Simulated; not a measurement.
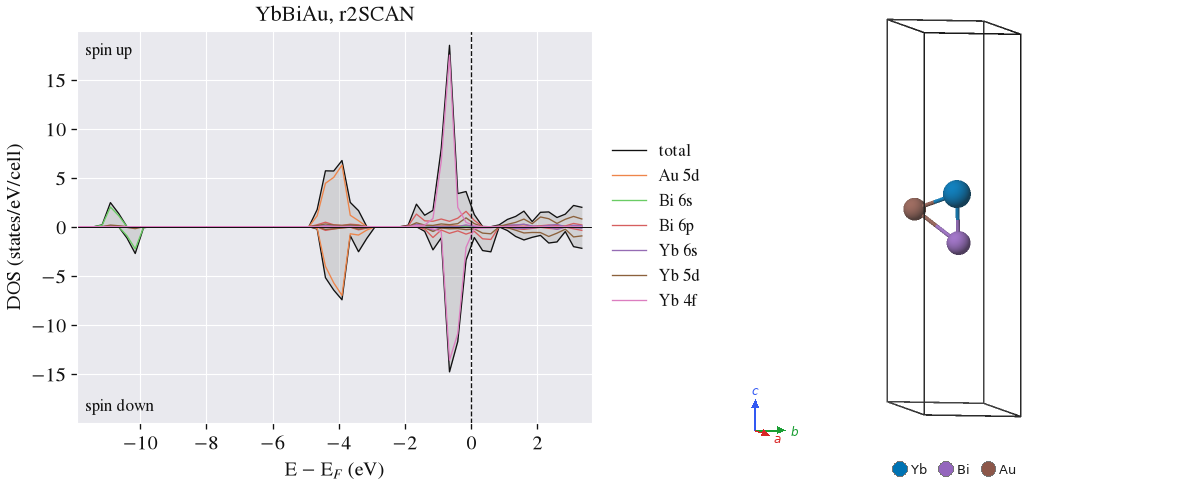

Density of states, beside the structure. Energies are counted from the Fermi level. The partial curves are projected on Löwdin-orthogonalised atomic shells. Spin-down states are drawn negative.

Structure: YbBiAu (slab), 3 atoms in the cell.

DFT with r2SCAN, PAW plane waves, spin-polarised, 4×4×1 k mesh, Fermi-Dirac smearing of 0.1 eV.

> What is the density of states at the Fermi level?

It is a metal. The density of states at the Fermi level isn't well fixed here: it changes fast, and within 0.3 eV it runs from 2.3 to 12 per eV and cell.

> Is the cell magnetic? Give the net moment.

The two spin channels differ: the cell has a net moment of 1.2 μB, with spin up in the majority.

> Where is the centre of the Au 5d band?

Over the range shown, the centre of the Au 5d weight lies 3.9 eV below the Fermi level, and the shell is essentially full. The centres of the two spins are 0.0 eV apart (the exchange splitting).

The atoms aren't at rest in this cell (largest force 4.5 eV/Å), so the relaxed material can differ. Spin-orbit coupling is left out, which matters for Bi and others.

Cost: the run behind this (3 atoms in its input) took 3.2 min (wall time) on one thread (processor not recorded). Command: `dft run input.yaml --threads 1 --pin off --max-ram 2560MiB --backend cpu --events-out ev --progress --plain --runs-dir out`. The program was a development build.
